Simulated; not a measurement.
# Single-point calculation, with input and output: GaAs (part 1 of 2)

The run: single-point calculation of GaAs (4 atoms in the cell). Method and program: DFT, HSE06, plane waves, PAW, no spin polarisation (unnamed code).

The structure was built on a prototype by a generator. The geometry comes from this level: r2SCAN. Figures and captions count atoms from 1; the log counts them from 0 in places.

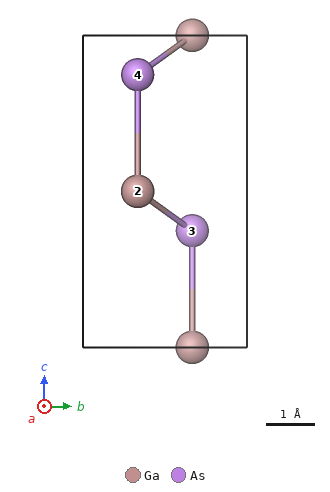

*The structure (ball-and-stick view of the cell of the calculation, along the a axis; atoms are numbered from 1 in the order of the input).*

Near neighbours in the crystal (not all of them lie inside the picture): Ga has 4 As at 2.45 to 2.46 Å; As has 4 Ga at 2.45 to 2.46 Å.

## The input
```yaml
crystal:
  lattice:
    - [3.9943924372, 0.0, 0.0]
    - [-1.9971962186, 3.4592453233, 0.0]
    - [0.0, 0.0, 6.5845663397]
  atoms:
    - { symbol: Ga, position: [0.3333333333, 0.6666666667, 0.0005888395] }
    - { symbol: Ga, position: [0.6666666667, 0.3333333333, 0.5005888395] }
    - { symbol: As, position: [0.3333333333, 0.6666666667, 0.3744111605] }
    - { symbol: As, position: [0.6666666667, 0.3333333333, 0.8744111605] }
kpoints:
  mp_grid: { grid: [6, 6, 2] }
  band_path:
    path:
      - [0.0, 0.0, 0.0]
      - [0.5, 0.0, 0.0]
      - [0.3333333333, 0.3333333333, 0.0]
      - [0.0, 0.0, 0.5]
      - [0.5, 0.0, 0.5]
      - [0.3333333333, 0.3333333333, 0.5]
    npoints: 1
hamiltonian:
  xc: hse06
scf:
  occupations: { method: fixed }
  n_extra_bands: 5
output:
  forces: true
  stress: true
  eigenvalues: true
  write_density: true
  write_potential: true
  elf: true
  volumetric_format: npy
```

Hardware: 4 threads of AMD EPYC (Zen 3), 192 GiB of memory available, shared host.

Launched with:
```bash
dft run input.yaml --threads 4 --pin off --max-ram 3686MiB --backend cpu --events-out ev --progress --plain --runs-dir out
```

## The program's output
```
Warning: output.stress: scf.convergence.dr2_threshold = 1e-7 eV (the SCF's general default) is looser than the 4e-10 eV advised for a printed stress (1e-10 eV for each atom of the cell: 4). What an SCF threshold leaves in a stress goes as its square root, and in the free energy as the threshold itself, and one threshold admits the most on a small cell: of the crystals measured, under no hybrid functional and no lock of the moments, on runs that ended without the residual-converged pass, on stresses that held no estimate of that error, the worst erred by over 100 MPa in a component at 1e-7 eV an atom and by under 5 at 1e-10. Set scf.convergence.dr2_threshold to 4e-10 eV or tighter. The threshold is an SCF's pass mark: one that does not reach it within its budget of iterations ends unconverged, or closes short of it on a stop that the run arms, and scf.convergence.dr2_threshold's page says what that costs each kind of run
Warning: output.stress: scf.exx.energy_threshold = 1e-6 eV is looser than the 4e-8 eV advised for a stress under a hybrid functional (1e-8 eV for each atom of the cell: 4). Every SCF of the exchange loop can meet its threshold on dr2 while the loop round them stops early: no threshold on dr2 bounds what that leaves in the stress. Set scf.exx.energy_threshold to 4e-8 eV or tighter. The threshold is the loop's pass mark: a loop that does not reach it within its budget of cycles ends unconverged, and scf.exx.energy_threshold's page has the law
scf.n_extra_bands = 5 over 28 filled bands (N_el = 56.0): the run solves 33 bands
Engine: dft, x86_64-unknown-linux-gnu
Pseudopotentials: kind: paw
Pseudopotential: Ga, paw, valence charge 13, recommended cutoff 420 eV (normal), Ga.paw
Pseudopotential: As, paw, valence charge 15, recommended cutoff 420 eV (normal), As.paw
Functional definition: HSE06
  parameter a = 0.25
  parameter omega = 0.11/bohr
  exchange = pbe_x - a*pbe_x_sr(omega) + a*exact_x_sr(omega)
  correlation = pbe_c
davidson cushion auto → on  (no smearing: the cushion is to keep the highest requested band from converging to the state above it; pin scf.eigensolver.cushion to override)
Crystal: 4 atoms, lattice volume = 90.983 Å³
Basis set: ecut = 420 eV, 1763 PW (Γ), exchange–correlation on 54×54×90 points (8 copies of the dense FFT grid, shifted against one another)
Bands: 33, of which v1, the nominal top of the filled ones, is band 28 counted from 1 (27 counted from 0)
Symmetry: 12 space group operations
Space group: P63mc (ITA 186), of the structure as read, at distance tolerance 4.5e-5 Å
k-points: 14 of 72
Non-local potential: Ga, projectors of the file, l = 0: 2, l = 1: 2, l = 2: 3, l = 3: 1
Non-local potential: As, projectors of the file, l = 0: 2, l = 1: 2, l = 2: 3, l = 3: 1
PAW form: soft (Blöchl's): semilocal exchange-correlation on the pseudo side does not see the compensation charge
PAW frozen core: Ga, regenerated for the run's functional, and the local potential with it (the file was generated under x = pbe(κ = 0.804, μ = 0.2195149727645171), c = pbe(β = 0.06672455060314922))
PAW frozen core: As, regenerated for the run's functional, and the local potential with it (the file was generated under x = pbe(κ = 0.804, μ = 0.2195149727645171), c = pbe(β = 0.06672455060314922))
PAW one-centre angular grid: Ga, 590 points (default); XC on 64 Gauss nodes
PAW one-centre angular grid: As, 590 points (default); XC on 64 Gauss nodes
Initial density: superposition of atomic densities (neutral atoms: chi_scale 0, normalization atom), corrected by the library's trained network
Initial wavefunctions: pseudopotential atomic-orbital guess
Functional: x = pbe(κ = 0.804, μ = 0.2195149727645171), c = pbe(β = 0.06672455060314922), warm-up for x = pbe(κ = 0.804, μ = 0.2195149727645171) + 0.25 (exact − pbe) at short range (hse, ω = 0.20786987370883472 Å⁻¹), c = pbe(β = 0.06672455060314922); HSE06 as pw.x's `hse` composes it (authors' and Libxc's form: `xc: wpbeh`)
SCF iter   1: F=—  HF=-17279.635505 eV  |F-HF|=—  |Δ(HF+E_count)|=         —  Δρ=1.61e-3  dr2=4.22e-3  ethr=1.77e-3  ⟨swp⟩=6.1  Hψ=1846  notcnv=0
preconditioner: auto → none  [insulator: Δε(μ)=0.461 eV  Ē_g=14.267 eV  n_scr=22 (ndim 8)  ℏωp=23.4 eV  f_vac=0.084]
iter 2 solved again at ethr=4.91e-7 eV; its pass at ethr=7.54e-6 eV (dr2=2.75e-4 eV) is discarded
SCF iter   2: F=—  HF=-17279.635038 eV  |F-HF|=—  |Δ(HF+E_count)|=   4.67e-4  Δρ=4.88e-4  dr2=2.78e-4  ethr=4.91e-7  ⟨swp⟩=2.9  Hψ=2652  notcnv=0
SCF iter   3: F=—  HF=-17279.635038 eV  |F-HF|=—  |Δ(HF+E_count)|=   9.36e-8  Δρ=2.50e-4  dr2=5.17e-5  ethr=4.91e-7  ⟨swp⟩=3.5  Hψ=1487  notcnv=0
SCF iter   4: F=-17279.635105 eV  HF=-17279.635100 eV  |F-HF|=5.21e-6  |Δ(HF+E_count)|=   6.15e-5  Δρ=9.64e-5  dr2=7.31e-6  ethr=9.23e-8  ⟨swp⟩=3.0  Hψ=1331  notcnv=0
SCF 1 stopped early in 4 iterations: F = -17279.635105 eV  dr2 = 7.31e-6
  greatest PAW one-centre occupation: 0.999 electrons in one spin orbital (limit 2), on the As atom at site 3 (counted from 0), in its partial waves of l = 2
Initial density: handed on by an earlier stage of this run
Initial wavefunctions: those handed on with the density
Functional: x = pbe(κ = 0.804, μ = 0.2195149727645171) + 0.25 (exact − pbe) at short range (hse, ω = 0.20786987370883472 Å⁻¹), c = pbe(β = 0.06672455060314922); HSE06 as pw.x's `hse` composes it (authors' and Libxc's form: `xc: wpbeh`)
Exchange kernel: α = 0.2500, screened, ω = 0.2079 Å⁻¹, Wigner–Seitz truncation, v(0) = 1032.2096 eV·Å³, q-mesh 6×6×2, nearest image of the exchange supercell L = 13.17 Å, pair-density grid 20×20×30, without the augmentation charges, whose exchange is taken in its separable form by FFT convolution over the k-point mesh (sized by the pseudopotential files, 24×24×45 at the most), smooth part of the exact exchange by density-matrix convolution
Frozen-core exchange: fock
SCF iter   1: F=—  HF=-17283.183229 eV  |F-HF|=—  |Δ(HF+E_count)|=         —  Δρ=1.28e-2  dr2=5.75e-2  ethr=1.31e-7  ⟨swp⟩=7.9  Hψ=2638  notcnv=0
preconditioner: auto → none  [insulator: Δε(μ)=1.254 eV  Ē_g=16.897 eV  n_scr=22 (ndim 8)  ℏωp=23.4 eV  f_vac=0.078]
SCF iter   2: F=—  HF=-17283.144089 eV  |F-HF|=—  |Δ(HF+E_count)|=   3.91e-2  Δρ=2.86e-3  dr2=4.78e-3  ethr=1.31e-7  ⟨swp⟩=5.0  Hψ=2118  notcnv=0
SCF iter   3: F=—  HF=-17283.162940 eV  |F-HF|=—  |Δ(HF+E_count)|=   1.89e-2  Δρ=3.18e-3  dr2=3.03e-3  ethr=1.31e-7  ⟨swp⟩=4.9  Hψ=1973  notcnv=0
SCF iter   4: F=—  HF=-17283.162622 eV  |F-HF|=—  |Δ(HF+E_count)|=   3.18e-4  Δρ=1.13e-3  dr2=4.97e-4  ethr=1.31e-7  ⟨swp⟩=4.0  Hψ=1689  notcnv=0
SCF iter   5: F=—  HF=-17283.162647 eV  |F-HF|=—  |Δ(HF+E_count)|=   2.58e-5  Δρ=4.53e-5  dr2=4.10e-5  ethr=1.31e-7  ⟨swp⟩=3.6  Hψ=1289  notcnv=0
SCF iter   6: F=—  HF=-17283.163077 eV  |F-HF|=—  |Δ(HF+E_count)|=   4.29e-4  Δρ=2.36e-4  dr2=2.20e-5  ethr=6.82e-9  ⟨swp⟩=4.8  Hψ=1771  notcnv=0
SCF iter   7: F=-17283.163061 eV  HF=-17283.163061 eV  |F-HF|=3.76e-7  |Δ(HF+E_count)|=   1.55e-5  Δρ=1.92e-5  dr2=7.02e-7  ethr=6.82e-9  ⟨swp⟩=4.1  Hψ=1487  notcnv=0
SCF 2 stopped early in 7 iterations: F = -17283.163061 eV  dr2 = 7.02e-7
  Residual-converged pass: ⟨swp⟩=3.0  Hψ=1136  notcnv=0  max |occ|·‖R‖ = 5.2e-6 eV (tolerance 6.7e-6 eV)  dr2=7.00e-7  dr2_onsite=2.79e-7  max |Δocc| = 0.0e0
  greatest PAW one-centre occupation: 0.999 electrons in one spin orbital (limit 2), on the As atom at site 2 (counted from 0), in its partial waves of l = 2
hybrid outer 1: dexx = +2.252e-2 eV, tail = 1.59e-4 eV
Exchange kernel: α = 0.2500, screened, ω = 0.2079 Å⁻¹, Wigner–Seitz truncation, v(0) = 1032.2096 eV·Å³, q-mesh 6×6×2, nearest image of the exchange supercell L = 13.17 Å, pair-density grid 20×20×30, without the augmentation charges, whose exchange is taken in its separable form by FFT convolution over the k-point mesh (sized by the pseudopotential files, 24×24×45 at the most), smooth part of the exact exchange by density-matrix convolution
Frozen-core exchange: fock
SCF iter   1: F=—  HF=-17283.163238 eV  |F-HF|=—  |Δ(HF+E_count)|=         —  Δρ=7.23e-5  dr2=4.53e-6  ethr=1.42e-6  ⟨swp⟩=2.9  Hψ=1058  notcnv=0
preconditioner: auto → none  [insulator: Δε(μ)=1.355 eV  Ē_g=16.729 eV  n_scr=22 (ndim 8)  ℏωp=23.4 eV  f_vac=0.077]
SCF iter   2: F=—  HF=-17283.163240 eV  |F-HF|=—  |Δ(HF+E_count)|=   2.16e-6  Δρ=3.17e-5  dr2=1.07e-6  ethr=6.57e-9  ⟨swp⟩=4.0  Hψ=1885  notcnv=0
SCF iter   3: F=—  HF=-17283.163243 eV  |F-HF|=—  |Δ(HF+E_count)|=   2.15e-6  Δρ=1.63e-5  dr2=3.87e-7  ethr=8.38e-10  ⟨swp⟩=4.0  Hψ=1522  notcnv=0
SCF iter   4: F=—  HF=-17283.163243 eV  |F-HF|=—  |Δ(HF+E_count)|=   7.04e-8  Δρ=1.46e-6  dr2=5.14e-8  ethr=4.59e-10  ⟨swp⟩=3.0  Hψ=1187  notcnv=0
SCF iter   5: F=—  HF=-17283.163243 eV  |F-HF|=—  |Δ(HF+E_count)|=   2.23e-7  Δρ=1.49e-6  dr2=2.92e-9  ethr=1.31e-12  ⟨swp⟩=5.0  Hψ=1969  notcnv=0  defer=4
SCF iter   6: F=-17283.163243 eV  HF=-17283.163243 eV  |F-HF|=2.68e-9  |Δ(HF+E_count)|=   2.70e-9  Δρ=4.81e-7  dr2=4.08e-10  ethr=1.31e-12  ⟨swp⟩=4.0  Hψ=1414  notcnv=0
SCF 3 converged in 6 iterations: F = -17283.163243 eV  dr2 = 4.08e-10
  Residual-converged pass: ⟨swp⟩=3.0  Hψ=1035  notcnv=0  max |occ|·‖R‖ = 5.6e-7 eV (tolerance 6.3e-7 eV)  dr2=4.05e-10  dr2_onsite=4.10e-9  max |Δocc| = 0.0e0
hybrid outer 2: dexx = +2.793e-6 eV, tail = 8.22e-8 eV, Δε = 3.06e-3 eV (about 1.12e-4 eV left of the loop's levels), ΔF = 6.15e-4 eV/Å (tail 2.93e-4)
Exchange kernel: α = 0.2500, screened, ω = 0.2079 Å⁻¹, Wigner–Seitz truncation, v(0) = 1032.2096 eV·Å³, q-mesh 6×6×2, nearest image of the exchange supercell L = 13.17 Å, pair-density grid 20×20×30, without the augmentation charges, whose exchange is taken in its separable form by FFT convolution over the k-point mesh (sized by the pseudopotential files, 24×24×45 at the most), smooth part of the exact exchange by density-matrix convolution
Frozen-core exchange: fock
SCF iter   1: F=—  HF=-17283.163243 eV  |F-HF|=—  |Δ(HF+E_count)|=         —  Δρ=2.70e-6  dr2=3.85e-9  ethr=7.34e-10  ⟨swp⟩=3.5  Hψ=1090  notcnv=0
preconditioner: auto → none  [insulator: Δε(μ)=1.356 eV  Ē_g=16.728 eV  n_scr=22 (ndim 8)  ℏωp=23.4 eV  f_vac=0.077]
SCF iter   2: F=-17283.163243 eV  HF=-17283.163243 eV  |F-HF|=6.55e-10  |Δ(HF+E_count)|=   3.27e-9  Δρ=5.88e-7  dr2=3.04e-10  ethr=6.47e-12  ⟨swp⟩=3.9  Hψ=1521  notcnv=0
SCF 4 converged in 2 iterations: F = -17283.163243 eV  dr2 = 3.04e-10
  Residual-converged pass: ⟨swp⟩=2.0  Hψ=937  notcnv=0  max |occ|·‖R‖ = 6.6e-7 eV (tolerance 7.3e-7 eV)  dr2=3.04e-10  dr2_onsite=6.85e-10  max |Δocc| = 0.0e0
```

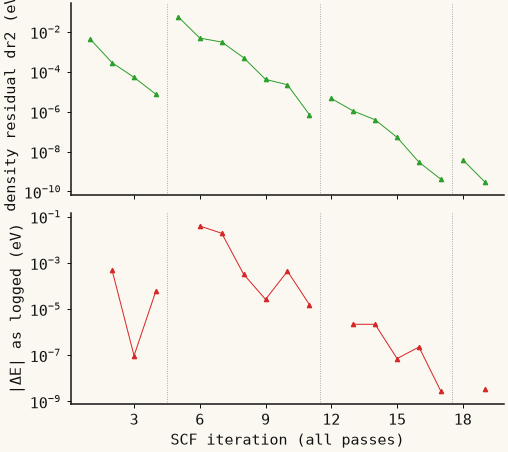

*Convergence of the self-consistent field: density residual dr2 and size of the energy change against the SCF iteration. The run starts with a semilocal functional; after that each stretch between dotted lines is one SCF of the hybrid functional between two exact rebuilds of the exchange operator by the outer loop. Early passes are stopped at a loose threshold.*

The passes take 4, 7, 6 and 2 iterations.

```
hybrid outer 3: dexx = +1.054e-9 eV, tail = 2.00e-9 eV, Δε = 1.07e-4 eV (about 3.28e-5 eV left of the loop's levels), ΔF = 6.20e-6 eV/Å (tail 1.00e-4)
NSCF: frozen V_eff on 6 k-points
hybrid SCF converged: 3 outer / 15 inner (+4 warm-up), last move |dexx| = 1.05e-9 eV, tail = 2.00e-9 eV
Stability not checked: this state was not tested for a lower state beside it, because the functional holds exact exchange (a hybrid, or Hartree-Fock), whose exchange loop this test does not read (fock_operator; see scf.lower_state_search)
Free energy (F): -17283.163243 eV
Frozen-core exchange: fock
Harris-Foulkes:  -17283.163243 eV  (|F-HF|=6.55e-10)
Internal energy: -17283.163243 eV  (E = F + TS)
E sigma→0 (E₀):  -17283.163243 eV
Fermi energy:    7.797666 eV
--- Per-component energies (eV) ---
  E_band       = -779.817045
  E_kinetic    = 435.002074
  E_local      = -7873.715716  (includes V_loc(G=0)·N_el)
  E_nonlocal   = -489.408245
  E_hartree    = 3973.904438
  E_xc         = -238.574514
  E_vxc        = -219.763579  (∫ρ·V_xc dr)
  E_exx        = -218.683349  (= α·E_x^exact, valence–valence)
  E_paw        = -7492.522980  (= ΣΔE_a)
  E_vpaw       = -142.372612  (= ΣTr[D̂ρ^β])
  E_aug_tail   = -0.000247  (compensation charges beyond the density's cutoff)
  E_ewald      = -5377.868709
  E_core_change = -1.295996  (= ΣΔE_core)
  E_smearing   = -0.000000  (= −TS)
  E_closure    = -0.000000  (closes the sum)
  Σ components = -17283.163243   (vs F -17283.163243, Δ=0.00e0)
--- Forces (eV/Å), atoms counted from 1 ---
  atom   1  Ga    -0.00000000    -0.00000000    -0.00716486
  atom   2  Ga    -0.00000000     0.00000000    -0.00716486
  atom   3  As     0.00000000     0.00000000     0.00716537
  atom   4  As    -0.00000000    -0.00000000     0.00716537
  max |Σ_I F_I| component: 1.01e-6 eV/Å
--- Stress (GPa, compression-positive) ---
        0.663839       0.000000       0.000000
        0.000000       0.663839      -0.000000
        0.000000      -0.000000       0.347409
  P = ⅓ Tr σ = 0.5584 GPa (5.584 kbar)
--- Band table (eV; the first three rows and the last of 14) ---
  k-point 0: bands = ["-30.8683", "-30.8680", "-30.8639", "-30.8639", "-30.8635", "-30.8635", "-30.8536", "-30.8536", "-30.8531", "-30.8531", "-9.7871", "-9.7366", "-9.7328", "-9.7328", "-9.7208", "-9.7208", "-9.6628", "-9.6628", "-9.6527", "-9.6527", "-6.2323", "-4.3440", "0.4911", "6.4337", "6.4337", "7.5966", "7.7977", "7.7977", "9.1539", "9.2276", "12.0466", "12.0466", "12.4697"]
```

The HSE06 single point behind this (4 atoms in its input) needed 66 s on 4 threads of AMD EPYC 7R13 (Zen 3). The machine was shared, so the time is rough. The unnamed code was a development build.
